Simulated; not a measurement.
Single-point calculation of Ta2Tl

- system: Ta2Tl (Fd-3m, 6 atoms in the cell)
- method: DFT PBE, scalar-relativistic, plane waves, PAW, no spin polarisation

The structure was made by swapping elements on the sites of another compound; it need not be a known phase. It belongs to a series of runs on one base structure; here: cubic Laves (C15) type (Fd-3m, No. 227).

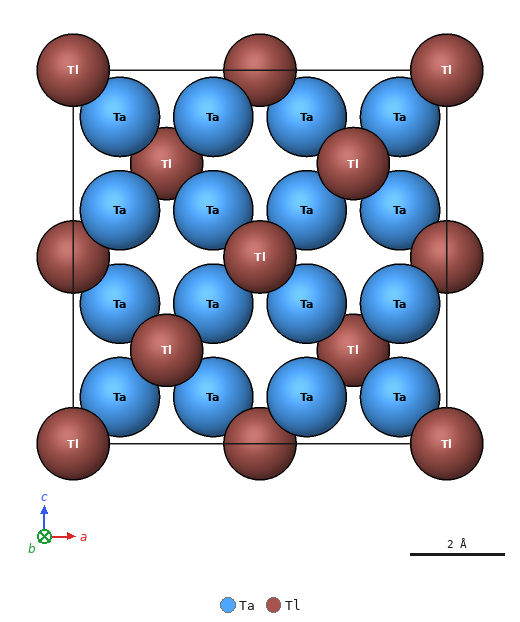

Fig. 1: The input geometry (spheres-only view of the cell 4 times as large as that of the calculation, set on its symmetry axes, along the b axis).

### Results in brief

- outcome: converged
- space group (tolerance 0.01 Å): Fd-3m (227)
- electrons treated: 78
- free energy: −62613.5575 eV
- Fermi energy: 15.858 eV
- gap on the k-point mesh: none (metallic)
- pressure: 0.34 GPa
- largest force (length of the vector): under 0.001 eV/Å
- hardware: 1 thread of Intel Xeon @ 2.90GHz (Ice Lake), 128 GiB of memory available, shared host
- wall time: 2.1 s
- peak memory: 0.44 GiB

### Remarks

Spin–orbit coupling is left out, which matters for Ta and Tl.

### Input file
```yaml
crystal:
  lattice:
    - [0.0, 3.9788591491, 3.9788591491]
    - [3.9788591491, 0.0, 3.9788591491]
    - [3.9788591491, 3.9788591491, 0.0]
  atoms:
    - { symbol: Ta, position: [0.625, 0.625, 0.625] }
    - { symbol: Ta, position: [0.125, 0.625, 0.625] }
    - { symbol: Ta, position: [0.625, 0.625, 0.125] }
    - { symbol: Ta, position: [0.625, 0.125, 0.625] }
    - { symbol: Tl, position: [0.0, 0.0, 0.0] }
    - { symbol: Tl, position: [0.25, 0.25, 0.25] }
basis:
  ecutwfc: 420
kpoints:
  mp_grid: { grid: [4, 4, 4] }
hamiltonian:
  xc: pbe
scf:
  occupations: { method: gaussian, width: 0.1 }
  lower_state_search: "off"
output:
  forces: true
  stress: true
  eigenvalues: true
```

Run as:
```bash
dft run input.yaml --threads 1 --pin off --max-ram 2560MiB --backend cpu --events-out ev --progress --plain --runs-dir out
```

### Output
```
Engine: dft, x86_64-unknown-linux-gnu
Pseudopotentials: kind: paw
Pseudopotential: Ta, paw, valence charge 13, recommended cutoff 420 eV (normal), Ta.paw
Pseudopotential: Tl, paw, valence charge 13, recommended cutoff 420 eV (normal), Tl.paw
Functional definition: PBE
  parameter kappa = 0.804
  parameter beta = 0.06672455060314922
  exchange = pbe_x(kappa = kappa, mu = beta*pi^2/3)
  correlation = pbe_c(beta = beta)
Crystal: 6 atoms, lattice volume = 125.981 Å³
Basis set: ecut = 420 eV, 2445 PW (Γ), exchange–correlation on 80×80×80 points (8 copies of the dense FFT grid, shifted against one another)
Bands: 47, of which v1, the nominal top of the filled ones, is band 39 counted from 1 (38 counted from 0)
Symmetry: 48 space group operations
Space group: Fd-3m (ITA 227), of the structure as read, at distance tolerance 5.0e-5 Å
k-points: 8 of 64
Non-local potential: Ta, projectors of the file, l = 0: 3, l = 1: 2, l = 2: 2, l = 3: 1
Non-local potential: Tl, projectors of the file, l = 0: 2, l = 1: 2, l = 2: 2, l = 3: 1
PAW form: soft (Blöchl's): semilocal exchange-correlation on the pseudo side does not see the compensation charge
PAW one-centre angular grid: Ta, 590 points (default); XC on 64 Gauss nodes
PAW one-centre angular grid: Tl, 590 points (default); XC on 64 Gauss nodes
Initial density: superposition of atomic densities (neutral atoms: chi_scale 0, normalization atom), corrected by the library's trained network
Initial wavefunctions: pseudopotential atomic-orbital guess
Functional: x = pbe(κ = 0.804, μ = 0.2195149727645171), c = pbe(β = 0.06672455060314922)
SCF iter   1: F=—  HF=-62613.574896 eV  |F-HF|=—  |Δ(HF+E_count)|=         —  Δρ=6.94e-3  dr2=6.66e-2  ethr=1.77e-3  ⟨swp⟩=5.8  Hψ=1471  notcnv=0
preconditioner: auto → Kerker (q_TF=auto, 2.519 Å⁻¹)  [metal: Δε(μ)=0.018 eV  Ē_g=8.160 eV  σ=0.100 eV  W_gap=0.10  n_scr=26 (ndim 8)  ℏωp=22.4 eV  f_vac=0.000  D(μ)=6.87/eV (n_scr^D=58)]
SCF iter   2: F=—  HF=-62613.564957 eV  |F-HF|=—  |Δ(HF+E_count)|=   9.94e-3  Δρ=4.31e-3  dr2=2.94e-2  ethr=8.54e-5  ⟨swp⟩=1.0  Hψ=440  notcnv=0
SCF iter   3: F=—  HF=-62613.557514 eV  |F-HF|=—  |Δ(HF+E_count)|=   7.44e-3  Δρ=5.10e-4  dr2=2.42e-4  ethr=3.78e-5  ⟨swp⟩=2.0  Hψ=451  notcnv=0
SCF iter   4: F=—  HF=-62613.557540 eV  |F-HF|=—  |Δ(HF+E_count)|=   2.60e-5  Δρ=1.24e-4  dr2=2.85e-5  ethr=3.10e-7  ⟨swp⟩=2.8  Hψ=712  notcnv=0
SCF iter   5: F=—  HF=-62613.557525 eV  |F-HF|=—  |Δ(HF+E_count)|=   1.52e-5  Δρ=3.06e-5  dr2=1.46e-6  ethr=3.65e-8  ⟨swp⟩=2.0  Hψ=453  notcnv=0
SCF iter   6: F=-62613.557525 eV  HF=-62613.557525 eV  |F-HF|=9.31e-9  |Δ(HF+E_count)|=   2.34e-8  Δρ=5.87e-6  dr2=4.72e-8  ethr=1.28e-10  ⟨swp⟩=10.4  Hψ=1558  notcnv=0
SCF 1 converged in 6 iterations: F = -62613.557525 eV  dr2 = 4.72e-8
  greatest PAW one-centre occupation: 0.999 electrons in one spin orbital (limit 2), on the Ta atom at site 3 (counted from 0), in its partial waves of l = 0
SCF converged after 6 iterations
Free energy (F): -62613.557525 eV
Harris-Foulkes:  -62613.557525 eV  (|F-HF|=9.31e-9)
Internal energy: -62613.525776 eV  (E = F + TS)
E sigma→0 (E₀):  -62613.541651 eV
Entropy (-TS):   -0.031749 eV (-5.291 meV/atom)
Fermi energy:    15.858033 eV
--- Per-component energies (eV) ---
  E_band       = -431.724209
  E_kinetic    = 2135.121188
  E_local      = -4102.053137  (includes V_loc(G=0)·N_el)
  E_nonlocal   = 694.094022
  E_hartree    = 1472.596050
  E_xc         = -1330.643073
  E_vxc        = -1095.488874  (∫ρ·V_xc dr)
  E_paw        = -53922.241814  (= ΣΔE_a)
  E_vpaw       = -1008.592582  (= ΣTr[D̂ρ^β])
  E_aug_tail   = 0.000673  (compensation charges beyond the density's cutoff)
  E_ewald      = -7560.399685
  E_smearing   = -0.031749  (= −TS)
  E_closure    = -0.000000  (closes the sum)
  Σ components = -62613.557525   (vs F -62613.557525, Δ=0.00e0)
--- Forces (eV/Å), atoms counted from 1 ---
  atom   1  Ta     0.00000000    -0.00000000     0.00000000
  atom   2  Ta     0.00000000    -0.00000000    -0.00000000
  atom   3  Ta     0.00000000     0.00000000     0.00000000
  atom   4  Ta     0.00000000    -0.00000000     0.00000000
  atom   5  Tl    -0.00000000     0.00000000    -0.00000000
  atom   6  Tl    -0.00000000     0.00000000    -0.00000000
  max |Σ_I F_I| component: 5.55e-17 eV/Å
--- Stress (GPa, compression-positive) ---
        0.341852       0.000000       0.000000
        0.000000       0.341852      -0.000000
        0.000000       0.000000       0.341852
  P = ⅓ Tr σ = 0.3419 GPa (3.419 kbar)
--- Band table (eV; the first three rows and the last of 8) ---
  k-point 0: bands = ["-51.9589", "-51.8360", "-51.8360", "-51.8360", "-19.2096", "-18.8291", "-18.8291", "-18.8291", "-18.6997", "-18.6997", "-18.1974", "-18.1974", "-18.1974", "-17.7635", "-17.7635", "-17.7635", "4.3520", "4.3520", "4.3520", "4.3576", "4.3576", "4.6276", "4.6276", "4.6345", "4.6345", "4.6345", "6.1583", "10.4206", "11.9582", "12.2736", "12.2736", "12.2736", "12.7522", "12.7522", "12.7522", "14.3139", "14.3139", "16.1981", "16.1981", "16.1981", "17.9531", "18.7187", "18.7187", "18.7187", "18.8441", "18.8441", "18.8441"]
  k-point 1: bands = ["-51.9462", "-51.8490", "-51.8361", "-51.8361", "-19.0981", "-18.7859", "-18.7859", "-18.7773", "-18.6571", "-18.6571", "-18.2706", "-18.2706", "-18.1974", "-17.9554", "-17.7849", "-17.7849", "4.3139", "4.3139", "4.3644", "4.4016", "4.4016", "4.5853", "4.5853", "4.5912", "4.6628", "4.6628", "6.7161", "10.1939", "10.7931", "12.5751", "12.6834", "12.6834", "13.0492", "13.0492", "14.3963", "14.4345", "14.4345", "15.2076", "15.8757", "15.8757", "17.4302", "17.5695", "17.5695", "18.3646", "18.5736", "18.8537", "18.8537"]
  k-point 2: bands = ["-51.9284", "-51.8670", "-51.8360", "-51.8360", "-19.0057", "-18.7629", "-18.7629", "-18.5768", "-18.5071", "-18.5071", "-18.4342", "-18.4342", "-18.2766", "-18.1973", "-17.8033", "-17.8033", "4.3354", "4.3446", "4.3446", "4.3664", "4.3664", "4.5813", "4.5813", "4.5858", "4.6622", "4.6622", "7.9146", "8.7020", "10.8082", "13.0106", "13.2862", "13.2862", "13.4613", "13.4613", "14.3433", "14.3433", "14.9981", "15.0205", "16.0444", "16.0444", "16.1233", "16.1233", "17.0714", "17.7914", "18.4399", "18.8864", "18.8864"]
  k-point 7: bands = ["-51.8978", "-51.8978", "-51.8360", "-51.8360", "-18.7533", "-18.7533", "-18.7010", "-18.7010", "-18.4884", "-18.4884", "-18.4532", "-18.4532", "-18.2796", "-18.2796", "-17.8755", "-17.8755", "4.2782", "4.2782", "4.4274", "4.4274", "4.4636", "4.4636", "4.5150", "4.5150", "4.7204", "4.7204", "8.7441", "8.7441", "11.1147", "11.1147", "13.7174", "13.7174", "13.7570", "13.7570", "14.2590", "14.2590", "14.9882", "14.9882", "15.5788", "15.5788", "16.5234", "16.5234", "17.2785", "17.2785", "17.7588", "17.7588", "18.6558"]
```
